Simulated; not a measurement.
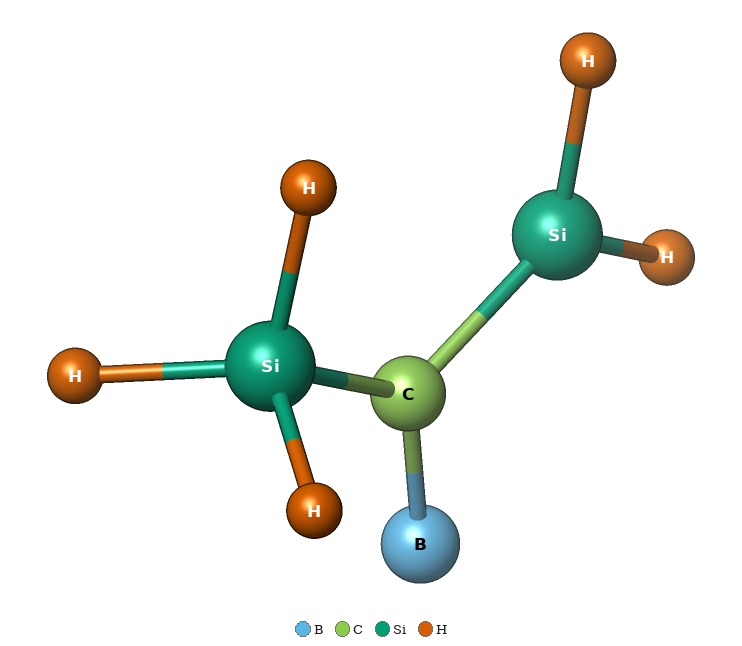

Computed geometry: PBE0-D4/def2-TZVP optimisation. No frequency run is at hand to confirm it as a minimum. Level of theory: RKS PBE0-D4/def2-TZVP.

What does the calculation give?

The species is CH5BSi2.
- dipole moment: 4.52 D
- dispersion correction: −20.7 kJ/mol

Run time: the PBE0-D4/def2-TZVP run behind this (9 atoms in its input) took 39 s (wall time) on 2 threads of Arm Neoverse V1. The host was shared with other jobs. The program was a development build.
